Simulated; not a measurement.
# Amorphous ZrO₂ at different densities

Six cells of 84 atoms were melted with the pair potential of Pedone and co-workers (2006) and cooled at 50 K/ps, then relaxed with PBE at fixed density. Neighbours are counted within 2.9 Å of Zr in all cells; bars show the error that counting so few atoms brings.

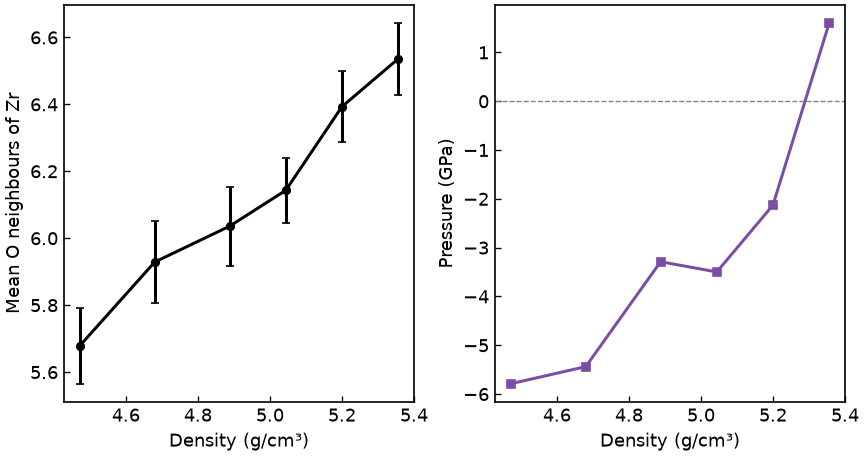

The mean number of O neighbours of a Zr atom rises from 5.68 at 4.472 g/cm³ to 6.54 at 5.356 g/cm³. The pressures scatter, since each density comes from a melt of its own.

Unless a measurement is named, the values are calculated.

Measured cost of the runs behind these results (relaxation of atoms, PBE, ZrO2, 84 atoms, k-mesh 1×1×1, cutoff 420 eV), on shared hosts:

| hardware | wall time |
| --- | --- |
| 4 threads of Intel Xeon at 2.60GHz (Ice Lake) | 1.8 min |
| 4 threads of Intel Xeon at 2.50GHz (Skylake/Cascade Lake) | 7.6 min |
| 4 threads of AMD EPYC 7B13 (Zen 3) | 100 s |
| 4 threads of Arm Neoverse V2 | 1.7 min |
| 4 threads of Intel Xeon Platinum 8488C (Sapphire Rapids) | 57 s |
| 4 threads of AMD EPYC 9R14 (Zen 4) | 55 s |
